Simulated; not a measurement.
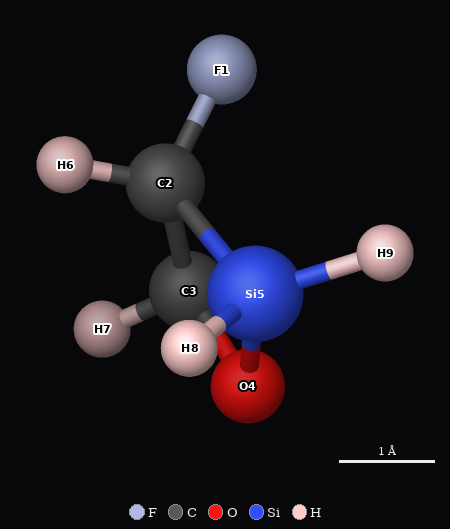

The starting structure (ball-and-stick view, seen at a tilt; atoms are numbered from 1 in the order of the input).

**Geometry relaxation of C$_{2}$H$_{4}$FOSi**

The run: geometry relaxation of C$_{2}$H$_{4}$FOSi, multiplicity 2. Method and program: B3LYP/def2-SVP, UKS.

Figures and captions count atoms from 1; the log counts them from 0 in places.

**Input**
```yaml
crystal:
  periodic: [false, false, false]
  atoms:
    - symbol: F
      position_ang: [-1.820400, -0.327800, -0.810900]
    - symbol: C
      position_ang: [-0.876100, -0.083100, 0.166900]
    - symbol: C
      position_ang: [0.290700, -1.089800, 0.153300]
    - symbol: O
      position_ang: [1.429900, -0.216400, -0.011900]
    - symbol: Si
      position_ang: [0.510300, 1.162100, -0.206800]
    - symbol: H
      position_ang: [-1.390500, -0.023800, 1.127800]
    - symbol: H
      position_ang: [0.400800, -1.665100, 1.076000]
    - symbol: H
      position_ang: [0.820800, 2.228700, 0.780400]
    - symbol: H
      position_ang: [0.520200, 1.737300, -1.576300]
basis:
  gaussian:
    orbitals: def2-SVP
magnetization:
  spin_polarized: true
  initial_magnetization: 1
hamiltonian:
  xc: {name: B3LYP}
relax: {}
```

Hardware: 1 thread of Arm Neoverse V2, 24 GiB of memory available, shared host.

Command:
```bash
dft run molecule.yaml --threads 1 --pin off --max-ram 3480MiB --events-out events.jsonl --progress --plain --runs-dir runs
```

**What the program printed**
```
The last accepted step is kept in runs//last_step.txt (removed where the run ends without a failure and the disk answers)
Functional definition: B3LYP
  name "B3LYP"
  parameter a0 = 0.2
  parameter ax = 0.72
  parameter ac = 0.81
  exchange = (1 - a0 - ax)*slater_x + ax*b88_x + a0*exact_x
  correlation = (1 - ac)*vwn_rpa_c + ac*lyp_c
1001 factors; integrals over basis functions are off by at most 3.5e-4 eV
mean field evaluation 1: about -14767.1653 eV, gradient 3.1e1 eV
mean field evaluation 2: about -14762.9967 eV, gradient 4.6e1 eV
mean field evaluation 4: about -14771.0114 eV, gradient 2.3e0 eV
mean field evaluation 8: about -14771.0568 eV, gradient 1.5e-1 eV
mean field evaluation 16: about -14771.0570 eV, gradient 7.4e-5 eV
mean field -14771.05696608 eV, -542.8263313214 hartree, gradient 7.6e-5 eV, S^2 0.753366; 0 other end points of the search recorded, 0 dependent functions left out
the calculation of the forces begins
reference -14771.05718119 eV, -542.8263392266 hartree; 24, 23 occupied and 70, 71 virtual orbitals, 1001 factors
relax step   1: F+E_penalty+E_count = -14771.05696608 eV  Δ(F+E_penalty+E_count) = +0.000e0 eV  max|allowed force component| = 2.134e0 eV/Å  Δτ_max = 0.0000 Å  (29 SCF iters, accepted)
these checks for a lower state are left out or cut short: starts, cluster_reference, orbital_swaps, neighbouring_geometries, increment
1001 factors; integrals over basis functions are off by at most 3.6e-4 eV
mean field -14771.28115705 eV, -542.8345701875 hartree, gradient 1.6e-5 eV, S^2 0.753888; 0 other end points of the search recorded, 0 dependent functions left out
[... from here on the field's lines of each further geometry are left out, up to the last ...]
relax step   2: F+E_penalty+E_count = -14771.28115705 eV  Δ(F+E_penalty+E_count) = -2.242e-1 eV  max|allowed force component| = 1.267e0 eV/Å  Δτ_max = 0.1273 Å  (32 SCF iters, accepted)
relax step   3: F+E_penalty+E_count = -14771.36681597 eV  Δ(F+E_penalty+E_count) = -8.566e-2 eV  max|allowed force component| = 6.668e-1 eV/Å  Δτ_max = 0.1216 Å  (33 SCF iters, accepted)
relax step   4: F+E_penalty+E_count = -14771.39905990 eV  Δ(F+E_penalty+E_count) = -3.224e-2 eV  max|allowed force component| = 4.220e-1 eV/Å  Δτ_max = 0.0623 Å  (31 SCF iters, accepted)
relax step   5: F+E_penalty+E_count = -14771.37660303 eV  Δ(F+E_penalty+E_count) = +2.246e-2 eV  max|allowed force component| = 9.991e-1 eV/Å  Δτ_max = 0.2000 Å  (31 SCF iters, rejected (line search))
relax step   6: F+E_penalty+E_count = -14771.40584447 eV  Δ(F+E_penalty+E_count) = -6.785e-3 eV  max|allowed force component| = 1.687e-1 eV/Å  Δτ_max = 0.0977 Å  (32 SCF iters, accepted)
relax step   7: F+E_penalty+E_count = -14771.41647531 eV  Δ(F+E_penalty+E_count) = -1.063e-2 eV  max|allowed force component| = 1.296e-1 eV/Å  Δτ_max = 0.0664 Å  (32 SCF iters, accepted)
relax step   8: F+E_penalty+E_count = -14771.41416648 eV  Δ(F+E_penalty+E_count) = +2.309e-3 eV  max|allowed force component| = 3.280e-1 eV/Å  Δτ_max = 0.0233 Å  (33 SCF iters, rejected (line search))
relax step   9: F+E_penalty+E_count = -14771.41845058 eV  Δ(F+E_penalty+E_count) = -1.975e-3 eV  max|allowed force component| = 9.439e-2 eV/Å  Δτ_max = 0.0114 Å  (33 SCF iters, accepted)
relax step  10: F+E_penalty+E_count = -14771.42064495 eV  Δ(F+E_penalty+E_count) = -2.194e-3 eV  max|allowed force component| = 9.820e-2 eV/Å  Δτ_max = 0.0502 Å  (30 SCF iters, accepted)
relax step  11: F+E_penalty+E_count = -14771.42058381 eV  Δ(F+E_penalty+E_count) = +6.114e-5 eV  max|allowed force component| = 9.209e-2 eV/Å  Δτ_max = 0.0415 Å  (31 SCF iters, rejected (line search))
relax step  12: F+E_penalty+E_count = -14771.42153403 eV  Δ(F+E_penalty+E_count) = -8.891e-4 eV  max|allowed force component| = 4.910e-2 eV/Å  Δτ_max = 0.0198 Å  (33 SCF iters, accepted)
relax step  13: F+E_penalty+E_count = -14771.42172604 eV  Δ(F+E_penalty+E_count) = -1.920e-4 eV  max|allowed force component| = 4.667e-2 eV/Å  Δτ_max = 0.0086 Å  (27 SCF iters, accepted)
relax step  14: F+E_penalty+E_count = -14771.42191666 eV  Δ(F+E_penalty+E_count) = -1.906e-4 eV  max|allowed force component| = 3.727e-2 eV/Å  Δτ_max = 0.0190 Å  (32 SCF iters, accepted)
relax step  15: F+E_penalty+E_count = -14771.42113715 eV  Δ(F+E_penalty+E_count) = +7.795e-4 eV  max|allowed force component| = 1.009e-1 eV/Å  Δτ_max = 0.0152 Å  (32 SCF iters, rejected (line search))
the calculation of the forces begins
reference -14771.42221667 eV, -542.8397540332 hartree; 24, 23 occupied and 70, 71 virtual orbitals, 1001 factors
relax step  16: F+E_penalty+E_count = -14771.42199640 eV  Δ(F+E_penalty+E_count) = -7.974e-5 eV  max|allowed force component| = 6.304e-3 eV/Å  Δτ_max = 0.0067 Å  (27 SCF iters, accepted)
1001 factors; integrals over basis functions are off by at most 5.1e-4 eV
mean field evaluation 128: about -14771.4010 eV, gradient 3.6e-1 eV
```

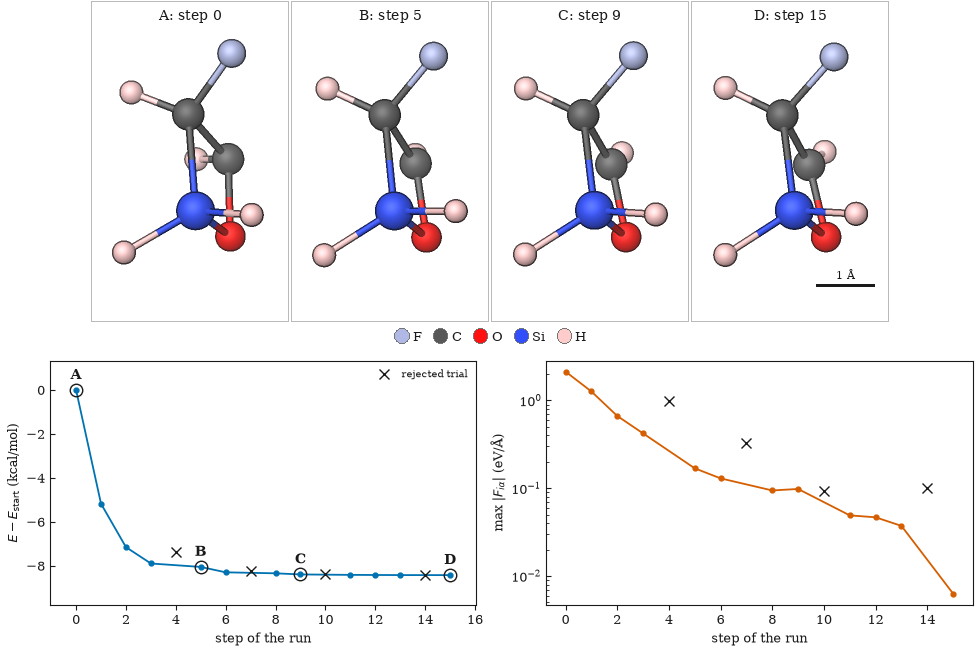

Frames of the relaxation (ball-and-stick view, seen at an oblique angle) above the curves, on which the letters mark them (the first geometry is step 0 here and step 1 in the log).

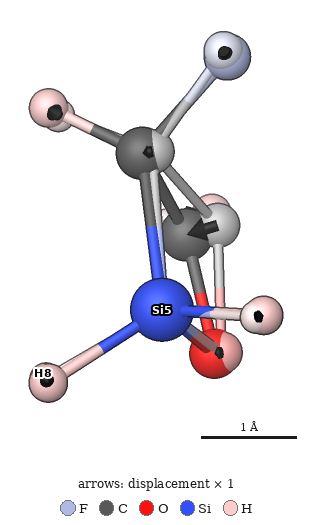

Start (faint) and end (solid) with the displacements as black arrows, at true length (ball-and-stick view, seen at an oblique angle). The two geometries are laid on each other by the best rigid fit. The energy falls by 8.42 kcal/mol in 15 geometry steps. Largest force component: 2.1 eV/Å at the start, 0.0063 eV/Å at the end. The line search rejected the trial steps at points 4, 7, 10, 14 (counted from 0) and went back. H7 moves most after the best rigid fit: 0.52 Å. By element the largest moves are H 0.52 Å, C 0.34 Å, F 0.13 Å, O 0.08 Å, Si 0.06 Å. Among the contacts that change: O4–Si5 1.669 → 1.732 Å, C3–O4 1.445 → 1.383 Å, C2–C3 1.541 → 1.490 Å, F1–C2 1.381 → 1.406 Å. Among the angles that change: C2–C3–H7 114.4° → 132.3°, O4–C3–H7 109.6° → 119.1°, C2–C3–O4 101.7° → 107.9°. (Atoms are counted from 1 in the order of the input.)

```
mean field -14771.42199640 eV, -542.8397459384 hartree, gradient 1.4e-5 eV, S^2 0.754544; 1 other end points of the search recorded, 0 dependent functions left out
the calculation of the forces begins
reference -14771.42221667 eV, -542.8397540332 hartree; 24, 23 occupied and 70, 71 virtual orbitals, 1001 factors
Total energy: -14771.42221667 eV, -542.8397540332 hartree
Atom 0 at    -1.725194    -0.421656    -0.793645 Å, force     0.000214     0.004312     0.002524 eV/Å
Atom 1 at    -0.878279    -0.046636     0.264078 Å, force    -0.003665    -0.006304     0.000145 eV/Å
Atom 2 at     0.312405    -0.921420     0.457192 Å, force     0.002213     0.001253     0.000318 eV/Å
Atom 3 at     1.432485    -0.205915     0.074707 Å, force     0.001681    -0.000371     0.003030 eV/Å
Atom 4 at     0.484845     1.214807    -0.215570 Å, force    -0.000577    -0.000412    -0.002502 eV/Å
Atom 5 at    -1.520852     0.101666     1.149241 Å, force     0.000979     0.001541    -0.002309 eV/Å
Atom 6 at     0.413595    -1.985837     0.681474 Å, force     0.000172     0.002483    -0.002032 eV/Å
Atom 7 at     0.834775     2.324170     0.710803 Å, force    -0.000379    -0.000990     0.000932 eV/Å
Atom 8 at     0.531921     1.662920    -1.629779 Å, force    -0.000639    -0.001510    -0.000104 eV/Å
Dipole moment:    -0.001407     0.295075     0.193741 e Å
```

**Trajectory as extended XYZ (Å, eV, eV/Å), 16 frames, from step=1 to step=16**
```
9
Properties=species:S:1:pos:R:3:forces:R:3 step=1 energy=-14771.05697
F    -1.8204   -0.3278   -0.8109   -0.2258   0.1403  -0.1346
C    -0.8761   -0.0831    0.1669    0.1771  -0.4938  -0.8893
C     0.2907   -1.0898    0.1533    0.6911   2.1336   1.2156
O     1.4299   -0.2164   -0.0119   -0.1059  -1.9619  -0.0256
Si    0.5103    1.1621   -0.2068   -0.7262   1.1772  -0.4067
H    -1.3905   -0.0238    1.1278   -0.1469  -0.0771   0.4100
H     0.4008   -1.6651    1.0760    0.2299  -0.9051  -0.2150
H     0.8208    2.2287    0.7804    0.0608  -0.0315   0.0869
H     0.5202    1.7373   -1.5763    0.0459   0.0184  -0.0413
9
Properties=species:S:1:pos:R:3:forces:R:3 step=2 energy=-14771.28116
F    -1.8255   -0.3228   -0.8288    0.0259  -0.0379  -0.0451
C    -0.8966   -0.0696    0.1657    0.4693  -0.4527   0.0624
C     0.2919   -1.0414    0.2362    0.5471   0.8298   0.5847
O     1.4267   -0.2198   -0.0235   -0.3433  -1.2673   0.2243
Si    0.4999    1.1779   -0.2194   -0.4804   0.7444  -0.3227
H    -1.4310   -0.0053    1.1259   -0.1095   0.0707   0.0822
H     0.4596   -1.7767    1.0595   -0.1434   0.1529  -0.6421
H     0.8332    2.2325    0.7763    0.0068  -0.0393   0.0409
H     0.5274    1.7473   -1.5933    0.0275  -0.0005   0.0155
9
Properties=species:S:1:pos:R:3:forces:R:3 step=3 energy=-14771.36682
F    -1.8036   -0.3485   -0.8169   -0.1026  -0.0668  -0.0696
C    -0.8942   -0.0614    0.1892    0.4242  -0.2676   0.2080
C     0.2974   -1.0002    0.2818    0.1101  -0.2690   0.6187
O     1.4203   -0.2227    0.0117   -0.0003  -0.3113   0.0127
Si    0.4897    1.1968   -0.2354   -0.2116   0.2580  -0.0209
H    -1.4501    0.0341    1.1415   -0.0326   0.0609  -0.0983
H     0.4624   -1.8680    0.9791   -0.2267   0.6369  -0.6668
H     0.8200    2.2479    0.7653    0.0194   0.0000  -0.0229
H     0.5438    1.7440   -1.6179    0.0201  -0.0412   0.0390
9
Properties=species:S:1:pos:R:3:forces:R:3 step=4 energy=-14771.39906
F    -1.7919   -0.3815   -0.8081   -0.0841  -0.0275  -0.0891
C    -0.8884   -0.0660    0.2003    0.1828  -0.0202   0.2493
C     0.2998   -0.9789    0.3129   -0.0012  -0.3613   0.3547
O     1.4205   -0.2249    0.0179    0.0650   0.0496  -0.0059
Si    0.4819    1.2077   -0.2295   -0.0109  -0.0334  -0.0651
H    -1.4623    0.0594    1.1387   -0.0189  -0.0070  -0.0783
H     0.4496   -1.8949    0.9245   -0.1222   0.4220  -0.3717
H     0.8296    2.2650    0.7583   -0.0150  -0.0126  -0.0024
H     0.5468    1.7361   -1.6164    0.0045  -0.0096   0.0084
9
Properties=species:S:1:pos:R:3:forces:R:3 step=5 energy=-14771.37660 accepted=F
F    -1.7841   -0.3649   -0.7803    0.1752  -0.0278   0.3725
C    -0.8758   -0.0576    0.2676   -0.0572   0.0731  -0.9991
C     0.3107   -0.9552    0.3448   -0.0306   0.1281   0.2096
O     1.4405   -0.1799    0.1442   -0.0807  -0.2047  -0.2638
Si    0.4845    1.2065   -0.2490   -0.1194   0.0468   0.6354
H    -1.4808    0.0665    1.1801    0.0142   0.0301   0.0783
H     0.4251   -1.9637    0.7383    0.0825  -0.1420   0.0505
H     0.7833    2.2992    0.7051    0.0630   0.1993  -0.0260
H     0.5824    1.6712   -1.6523   -0.0470  -0.1030  -0.0575
9
Properties=species:S:1:pos:R:3:forces:R:3 step=6 energy=-14771.40584
F    -1.7569   -0.3617   -0.8202   -0.0070  -0.0120  -0.0338
C    -0.8758   -0.0526    0.2222    0.0219  -0.0192   0.1631
C     0.3089   -0.9571    0.3442   -0.0688  -0.1300   0.1438
O     1.4401   -0.2106    0.0683   -0.0240   0.0525  -0.0327
Si    0.4953    1.2142   -0.2111   -0.1425  -0.0255  -0.1275
H    -1.4915    0.0603    1.1365    0.0881  -0.0075  -0.0704
H     0.4333   -1.9279    0.8395   -0.0025   0.0879  -0.1038
H     0.8491    2.2933    0.7531    0.0035   0.0007  -0.1073
H     0.4832    1.6642   -1.6340    0.1315   0.0532   0.1687
9
Properties=species:S:1:pos:R:3:forces:R:3 step=7 energy=-14771.41647
F    -1.7665   -0.3859   -0.7980    0.0255   0.0153   0.0461
C    -0.8809   -0.0585    0.2425   -0.0623  -0.0123  -0.1296
C     0.3048   -0.9525    0.3638    0.0342  -0.0337   0.1049
O     1.4320   -0.2029    0.0812   -0.0437  -0.0127  -0.0275
Si    0.4793    1.2140   -0.2157    0.0872   0.0448  -0.0469
H    -1.4950    0.0617    1.1526    0.0198   0.0178   0.0134
H     0.4289   -1.9543    0.7850    0.0059   0.0305  -0.0406
H     0.8364    2.3186    0.7135   -0.0308  -0.0063   0.0299
H     0.5468    1.6819   -1.6266   -0.0356  -0.0435   0.0503
9
Properties=species:S:1:pos:R:3:forces:R:3 step=8 energy=-14771.41417 accepted=F
F    -1.7633   -0.3860   -0.7947    0.0626   0.0054   0.0431
C    -0.8741   -0.0574    0.2441   -0.2004  -0.0836  -0.0685
C     0.3082   -0.9583    0.3785   -0.0497   0.3280  -0.0480
O     1.4280   -0.1993    0.0847    0.0711  -0.1048   0.0041
Si    0.4798    1.2223   -0.2184    0.0777  -0.1651   0.0266
H    -1.4927    0.0679    1.1511    0.0309   0.0256   0.0164
H     0.4229   -1.9718    0.7708    0.0620   0.0333  -0.0292
H     0.8310    2.3266    0.7158   -0.0282  -0.0157  -0.0126
H     0.5460    1.6782   -1.6334   -0.0261  -0.0232   0.0681
9
Properties=species:S:1:pos:R:3:forces:R:3 step=9 energy=-14771.41845
F    -1.7639   -0.3878   -0.7974    0.0135  -0.0035   0.0139
C    -0.8796   -0.0570    0.2410   -0.0042  -0.0062  -0.0646
C     0.3064   -0.9509    0.3750   -0.0293   0.0944   0.0214
O     1.4320   -0.2062    0.0747    0.0065  -0.0032  -0.0090
Si    0.4829    1.2141   -0.2168    0.0186  -0.0215  -0.0153
H    -1.4930    0.0721    1.1495   -0.0065   0.0091   0.0297
H     0.4290   -1.9568    0.7790    0.0175  -0.0516  -0.0032
H     0.8288    2.3161    0.7199   -0.0065  -0.0075   0.0120
H     0.5429    1.6786   -1.6264   -0.0096  -0.0100   0.0149
9
Properties=species:S:1:pos:R:3:forces:R:3 step=10 energy=-14771.42065
F    -1.7513   -0.4101   -0.7932    0.0555   0.0088   0.0183
C    -0.8792   -0.0522    0.2502   -0.0378  -0.0119  -0.0294
C     0.3101   -0.9346    0.4179   -0.0300   0.0982  -0.0056
O     1.4335   -0.2061    0.0728   -0.0037  -0.0099  -0.0090
Si    0.4836    1.2127   -0.2178    0.0131   0.0031  -0.0207
H    -1.5082    0.0975    1.1450    0.0138  -0.0175   0.0264
H     0.4278   -1.9717    0.7311   -0.0032  -0.0828   0.0151
H     0.8305    2.3125    0.7199   -0.0066   0.0142   0.0093
H     0.5388    1.6740   -1.6273   -0.0010  -0.0022  -0.0044
9
Properties=species:S:1:pos:R:3:forces:R:3 step=11 energy=-14771.42058 accepted=F
F    -1.7350   -0.4221   -0.7901    0.0655   0.0137   0.0433
C    -0.8784   -0.0450    0.2624   -0.0347  -0.0203   0.0030
C     0.3139   -0.9184    0.4540   -0.0784  -0.0744   0.0066
O     1.4332   -0.2085    0.0658    0.0399   0.0370  -0.0203
Si    0.4890    1.2144   -0.2235   -0.0921  -0.0221   0.0442
H    -1.5184    0.0962    1.1539    0.0573   0.0355  -0.0768
H     0.4133   -1.9801    0.6931    0.0119   0.0145  -0.0048
H     0.8225    2.3146    0.7181    0.0341   0.0238  -0.0086
H     0.5457    1.6710   -1.6351   -0.0037  -0.0077   0.0133
9
Properties=species:S:1:pos:R:3:forces:R:3 step=12 energy=-14771.42153
F    -1.7405   -0.4160   -0.7931    0.0244   0.0029   0.0032
C    -0.8789   -0.0494    0.2554   -0.0153   0.0007  -0.0118
C     0.3107   -0.9272    0.4363    0.0076  -0.0491   0.0186
O     1.4324   -0.2073    0.0684    0.0069  -0.0021  -0.0002
Si    0.4845    1.2137   -0.2186   -0.0056  -0.0019  -0.0055
H    -1.5124    0.1001    1.1466   -0.0048  -0.0027   0.0176
H     0.4223   -1.9791    0.7139   -0.0136   0.0451  -0.0190
H     0.8295    2.3150    0.7186    0.0025   0.0069   0.0009
H     0.5382    1.6723   -1.6290   -0.0020   0.0002  -0.0038
9
Properties=species:S:1:pos:R:3:forces:R:3 step=13 energy=-14771.42173
F    -1.7326   -0.4174   -0.7960    0.0192   0.0083   0.0091
C    -0.8779   -0.0478    0.2582   -0.0467  -0.0216  -0.0010
C     0.3112   -0.9250    0.4440    0.0185  -0.0026   0.0072
O     1.4326   -0.2074    0.0695   -0.0017  -0.0100   0.0002
Si    0.4841    1.2131   -0.2170    0.0178   0.0283  -0.0091
H    -1.5170    0.1011    1.1457    0.0037  -0.0055   0.0075
H     0.4199   -1.9800    0.7056   -0.0097   0.0021  -0.0061
H     0.8351    2.3160    0.7169   -0.0053   0.0010  -0.0039
H     0.5302    1.6695   -1.6284    0.0041   0.0000  -0.0039
9
Properties=species:S:1:pos:R:3:forces:R:3 step=14 energy=-14771.42192
F    -1.7256   -0.4212   -0.7950    0.0113  -0.0008   0.0122
C    -0.8782   -0.0467    0.2634   -0.0191   0.0037  -0.0036
C     0.3126   -0.9205    0.4577    0.0176  -0.0373   0.0004
O     1.4326   -0.2072    0.0700   -0.0122  -0.0038   0.0038
Si    0.4847    1.2136   -0.2174    0.0007   0.0143   0.0099
H    -1.5214    0.1031    1.1481    0.0079  -0.0029  -0.0080
H     0.4157   -1.9842    0.6876   -0.0083   0.0238  -0.0056
H     0.8342    2.3189    0.7140    0.0015   0.0039  -0.0042
H     0.5310    1.6662   -1.6299    0.0007  -0.0009  -0.0048
9
Properties=species:S:1:pos:R:3:forces:R:3 step=15 energy=-14771.42114 accepted=F
F    -1.7233   -0.4235   -0.7907   -0.0415   0.0171  -0.0095
C    -0.8761   -0.0458    0.2643   -0.0440  -0.0610   0.0019
C     0.3112   -0.9260    0.4547   -0.0144   0.1009   0.0036
O     1.4296   -0.2031    0.0837    0.0943  -0.0187  -0.0236
Si    0.4842    1.2174   -0.2173    0.0122  -0.0532   0.0361
H    -1.5150    0.1033    1.1519   -0.0204   0.0074  -0.0062
H     0.4095   -1.9914    0.6758    0.0147   0.0127  -0.0064
H     0.8314    2.3278    0.7088   -0.0002   0.0057  -0.0049
H     0.5341    1.6633   -1.6327   -0.0006  -0.0110   0.0092
9
Properties=species:S:1:pos:R:3:forces:R:3 step=16 energy=-14771.42200
F    -1.7252   -0.4217   -0.7936    0.0002   0.0043   0.0025
C    -0.8783   -0.0466    0.2641   -0.0037  -0.0063   0.0001
C     0.3124   -0.9214    0.4572    0.0022   0.0013   0.0003
O     1.4325   -0.2059    0.0747    0.0017  -0.0004   0.0030
Si    0.4848    1.2148   -0.2156   -0.0006  -0.0004  -0.0025
H    -1.5209    0.1017    1.1492    0.0010   0.0015  -0.0023
H     0.4136   -1.9858    0.6815    0.0002   0.0025  -0.0020
H     0.8348    2.3242    0.7108   -0.0004  -0.0010   0.0009
H     0.5319    1.6629   -1.6298   -0.0006  -0.0015  -0.0001
```

**Key numbers**

```csv
quantity,value
outcome,converged
total energy,−542.839754 hartree
basis functions,94
largest force,0.007 eV/Å
⟨S²⟩,0.755
SCF solution under orbital rotations,stable
dipole moment,1.70 D
wall time,89 s
peak memory,0.25 GiB
```
